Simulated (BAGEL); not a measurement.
# A workflow on CH6GaN (SMILES [CH3][GaH][NH2])

We compute the energy (HF/def2-SVP), then a single-point energy (NEVPT2(2,2)/def2-SVP), then a single-point energy (CASPT2(2,2)/def2-SVP) of CH6GaN. 

The results are computed with BAGEL 1.2.2.

1 further run of the same task is left out (set aside as unsound or not needed).

## 1. The structure to begin with

CH6GaN: 9 atoms, total charge 0, spin state singlet. As SMILES, `[CH3][GaH][NH2]`. The coordinates come from a PBE0-D4/def2-TZVP relaxation.

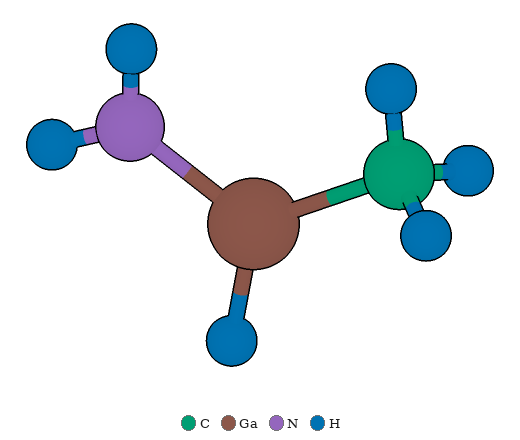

Viewed from a chosen angle; carbon teal, gallium brown, nitrogen purple, hydrogen blue.

## 2. A single-point energy at HF/def2-SVP (density fitting with svp-jkfit) (run 1)

Input file input.json:

```json
{ "bagel" : [

{
  "title" : "molecule",
  "basis" : "svp",
  "df_basis" : "svp-jkfit",
  "geometry" : [
    { "atom" : "C", "xyz" : [    -0.52748492,     1.78527907,    -2.12553560 ] },
    { "atom" : "Ga", "xyz" : [     0.97012303,    -1.00509052,    -0.19725906 ] },
    { "atom" : "N", "xyz" : [    -0.12894168,    -1.52608802,     3.01754302 ] },
    { "atom" : "H", "xyz" : [    -1.42869531,     1.07398616,    -3.84197384 ] },
    { "atom" : "H", "xyz" : [     0.93232851,     3.12226031,    -2.71286248 ] },
    { "atom" : "H", "xyz" : [    -1.93948828,     2.80346351,    -1.02061273 ] },
    { "atom" : "H", "xyz" : [     3.05738790,    -2.87484035,    -1.15027629 ] },
    { "atom" : "H", "xyz" : [     0.52244691,    -2.90369836,     4.15307945 ] },
    { "atom" : "H", "xyz" : [    -1.45817504,    -0.47483337,     3.87812430 ] }
  ]
},

{
  "title" : "hf"
},

{
  "title" : "print",
  "file" : "orbitals.molden",
  "orbitals" : "true"
}

]}
```

Command:

```
$ BAGEL_NUM_THREADS=1 BAGEL input.json > input.out
```

Log:

```text
* using 1 threads per process

  ===============================================================
  ===============================================================

  *** Geometry ***

  { "atom" : "C", "xyz" : [     -0.527485,      1.785279,     -2.125536 ] },
  { "atom" : "Ga", "xyz" : [      0.970123,     -1.005091,     -0.197259 ] },
  { "atom" : "N", "xyz" : [     -0.128942,     -1.526088,      3.017543 ] },
  { "atom" : "H", "xyz" : [     -1.428695,      1.073986,     -3.841974 ] },
  { "atom" : "H", "xyz" : [      0.932329,      3.122260,     -2.712862 ] },
  { "atom" : "H", "xyz" : [     -1.939488,      2.803464,     -1.020613 ] },
  { "atom" : "H", "xyz" : [      3.057388,     -2.874840,     -1.150276 ] },
  { "atom" : "H", "xyz" : [      0.522447,     -2.903698,      4.153079 ] },
  { "atom" : "H", "xyz" : [     -1.458175,     -0.474833,      3.878124 ] },

  Number of auxiliary basis functions:      526

  Since a DF basis is specified, we compute 2- and 3-index integrals:
    o Being stored without compression. Storage requirement is 0.034 GB

  Number of basis functions:       90
  Number of electrons      :       50

    * METHOD: MOLECULE                             0.19

  *** RHF ***

  === Nuclear Repulsion ===
   188.6302968574

      * DIIS with orbital gradients will be used.

  === RHF iteration (svp) ===
      0      -2018.54355994          0.01929357           0.06
      1      -2018.68928838          0.01174713           0.05
      2      -2018.75289177          0.00143693           0.05
      3      -2018.75430652          0.00058869           0.05
      4      -2018.75449406          0.00006864           0.06
      5      -2018.75449852          0.00002888           0.06
      6      -2018.75449896          0.00001187           0.06
      7      -2018.75449909          0.00000204           0.05
      8      -2018.75449909          0.00000105           0.05
      9      -2018.75449909          0.00000029           0.05
     10      -2018.75449909          0.00000012           0.06
     11      -2018.75449909          0.00000005           0.06
     12      -2018.75449909          0.00000001           0.05
     13      -2018.75449909          0.00000001           0.05
    * SCF iteration converged.

    * Permanent dipole moment:
           (    0.194380,    -0.119156,    -0.188977) a.u.

    * METHOD: HF                                   0.94

    * METHOD: PRINT                                0.01

  ===============================================================
```

It took 1.4 s on 1 thread of AMD EPYC 9R45 (Zen 5), shared host; peak memory 0.15 GiB.

## 3. The energy at NEVPT2(2,2)/def2-SVP (density fitting with svp-jkfit) (run 2)

Input file calc.json:

```json
{ "bagel" : [

{
  "title" : "molecule",
  "basis" : "svp",
  "df_basis" : "svp-jkfit",
  "geometry" : [
    { "atom" : "C", "xyz" : [    -0.52748492,     1.78527907,    -2.12553560 ] },
    { "atom" : "Ga", "xyz" : [     0.97012303,    -1.00509052,    -0.19725906 ] },
    { "atom" : "N", "xyz" : [    -0.12894168,    -1.52608802,     3.01754302 ] },
    { "atom" : "H", "xyz" : [    -1.42869531,     1.07398616,    -3.84197384 ] },
    { "atom" : "H", "xyz" : [     0.93232851,     3.12226031,    -2.71286248 ] },
    { "atom" : "H", "xyz" : [    -1.93948828,     2.80346351,    -1.02061273 ] },
    { "atom" : "H", "xyz" : [     3.05738790,    -2.87484035,    -1.15027629 ] },
    { "atom" : "H", "xyz" : [     0.52244691,    -2.90369836,     4.15307945 ] },
    { "atom" : "H", "xyz" : [    -1.45817504,    -0.47483337,     3.87812430 ] }
  ]
},

{
  "title" : "hf"
},

{
  "title" : "nevpt2",
  "nstate" : 1,
  "nact" : 2,
  "nclosed" : 24,
  "active" : [24, 27],
  "maxiter" : 200,
  "natocc" : "true",
  "ncore" : 11
},

{
  "title" : "print",
  "file" : "orbitals.molden",
  "orbitals" : "true"
}

]}
```

Command:

```
$ BAGEL_NUM_THREADS=1 BAGEL calc.json > calc.out
```

Log:

```text
* using 1 threads per process

  ===============================================================
  ===============================================================

  *** Geometry ***

  { "atom" : "C", "xyz" : [     -0.527485,      1.785279,     -2.125536 ] },
  { "atom" : "Ga", "xyz" : [      0.970123,     -1.005091,     -0.197259 ] },
  { "atom" : "N", "xyz" : [     -0.128942,     -1.526088,      3.017543 ] },
[... 5 lines of this table left out ...]
  { "atom" : "H", "xyz" : [     -1.458175,     -0.474833,      3.878124 ] },

  Number of auxiliary basis functions:      526

  Since a DF basis is specified, we compute 2- and 3-index integrals:
    o Being stored without compression. Storage requirement is 0.034 GB

[... 18 lines left out ...]
    * SCF iteration converged.
[... 1 line left out ...]
    * Permanent dipole moment:
[... 28 lines left out ...]
    * Second-order optimization converged. *

     guess   0:   closed 1.                   open ..

  === FCI iteration ===

      0  0     -2018.75435635     6.77e-02      0.00
      1  0     -2018.76770735     1.36e-03      0.00
      2  0 *   -2018.76771658     1.16e-16      0.00

     * ci vector, state   0, <S^2> = 0.0000
       2.     0.9951606710
       .2    -0.0982610751

  === DF-NEVPT2 calculation ===

    * 3-index integral transformation done
    * assembly done

      NEVPT2 correlation energy:   -0.5244085308      0.14

          (+0)     -0.4551603812
          (+0)'    -0.0226447808
          (+1)     -0.0078385004
          (+1)'    -0.0000000000
          (+2)     -0.0002164238
          (-1)     -0.0321465293
          (-1)'     0.0000000000
          (-2)     -0.0064019153

      NEVPT2 total energy:       -2019.2921251139

    * METHOD: NEVPT2                               4.32

    * METHOD: PRINT                                0.01

  ===============================================================
```

Wall time 5.7 s (1 thread of AMD EPYC 9R45 (Zen 5), shared host); peak memory 0.15 GiB.

## 4. A single-point energy at CASPT2(2,2)/def2-SVP (density fitting with svp-jkfit) (run 3)

Input file calc.json:

```json
{ "bagel": [

{
  "title": "molecule",
  "basis": "svp",
  "df_basis": "svp-jkfit",
  "angstrom": false,
  "geometry": [
    { "atom": "C", "xyz": [    -0.52748492,     1.78527907,    -2.12553560 ] },
    { "atom": "Ga", "xyz": [     0.97012303,    -1.00509052,    -0.19725906 ] },
    { "atom": "N", "xyz": [    -0.12894168,    -1.52608802,     3.01754302 ] },
    { "atom": "H", "xyz": [    -1.42869531,     1.07398616,    -3.84197384 ] },
    { "atom": "H", "xyz": [     0.93232851,     3.12226031,    -2.71286248 ] },
    { "atom": "H", "xyz": [    -1.93948828,     2.80346351,    -1.02061273 ] },
    { "atom": "H", "xyz": [     3.05738790,    -2.87484035,    -1.15027629 ] },
    { "atom": "H", "xyz": [     0.52244691,    -2.90369836,     4.15307945 ] },
    { "atom": "H", "xyz": [    -1.45817504,    -0.47483337,     3.87812430 ] }
  ]
},

{
  "title": "hf"
},

{
  "title": "casscf",
  "nstate": 1,
  "nact": 2,
  "nclosed": 24,
  "nspin": 0,
  "active": [24, 27],
  "maxiter": 200,
  "natocc": true
},

{
  "title": "print",
  "file": "orbitals.molden",
  "orbitals": true
},

{
  "title": "smith",
  "method": "caspt2",
  "ms": true,
  "xms": true,
  "sssr": true,
  "shift": 0.2,
  "shift_imag": true,
  "ncore": 11
}

]}
```

Command:

```
$ BAGEL_NUM_THREADS=1 BAGEL calc.json > calc.out
```

Log:

```text
* using 1 threads per process

  ===============================================================
  ===============================================================

  *** Geometry ***

  { "atom" : "C", "xyz" : [     -0.527485,      1.785279,     -2.125536 ] },
  { "atom" : "Ga", "xyz" : [      0.970123,     -1.005091,     -0.197259 ] },
  { "atom" : "N", "xyz" : [     -0.128942,     -1.526088,      3.017543 ] },
[... 5 lines of this table left out ...]
  { "atom" : "H", "xyz" : [     -1.458175,     -0.474833,      3.878124 ] },

  Number of auxiliary basis functions:      526

  Since a DF basis is specified, we compute 2- and 3-index integrals:
    o Being stored without compression. Storage requirement is 0.034 GB

[... 18 lines left out ...]
    * SCF iteration converged.
[... 1 line left out ...]
    * Permanent dipole moment:
[... 27 lines left out ...]
    * Second-order optimization converged. *
[... 9 lines left out ...]
     * ci vector, state   0, <S^2> = 0.0000
[... 16 lines left out ...]
    * Zeroth order energy : state  0       -0.9585721745
[... 4 lines left out ...]
       #      aibj      arbs      arbi      airj      risj      airs      arst      rist         Etot      error   time
[... 2 lines left out ...]
       0  -0.45530  -0.00774  -0.03266  -0.00897  -0.00032  -0.01960  -0.00000  -0.00000   -0.5245857  0.0017712   0.08
       1  -0.45573  -0.00785  -0.03286  -0.00922  -0.00036  -0.02023  -0.00000  -0.00000   -0.5262399  0.0003259   0.06
       2  -0.45576  -0.00785  -0.03286  -0.00923  -0.00036  -0.02025  -0.00000  -0.00000   -0.5263121  0.0000707   0.06
       3  -0.45576  -0.00785  -0.03286  -0.00923  -0.00036  -0.02026   0.00000  -0.00000   -0.5263148  0.0000165   0.06
       4  -0.45576  -0.00785  -0.03286  -0.00923  -0.00036  -0.02026  -0.00000  -0.00000   -0.5263150  0.0000042   0.07
       5  -0.45576  -0.00785  -0.03286  -0.00923  -0.00036  -0.02026   0.00000  -0.00000   -0.5263150  0.0000009   0.07

      ------------------------------------------------------------------------------------------------------------------

    * CASPT2 energy : state  0    -2019.2962771155
        w/o shift correction      -2019.2940315603
        reference weight              0.8656919188

    * METHOD: SMITH                                0.58

  ===============================================================
```

Run time: 6 s. Hardware: 1 thread of AMD EPYC 9R45 (Zen 5), shared host; peak memory 0.25 GiB.

## 5. Outcome

```
                                 quantity           value
         run 1, HF/def2-SVP: total energy  -2018.75450 Eh
        run 1, HF/def2-SVP: dipole moment          0.75 D
          run 1, HF/def2-SVP: HOMO energy       -10.45 eV
          run 1, HF/def2-SVP: LUMO energy         2.68 eV
        run 1, HF/def2-SVP: HOMO–LUMO gap        13.13 eV
run 2, NEVPT2(2,2)/def2-SVP: total energy  -2019.29213 Eh
run 3, CASPT2(2,2)/def2-SVP: total energy  -2019.29628 Eh
```
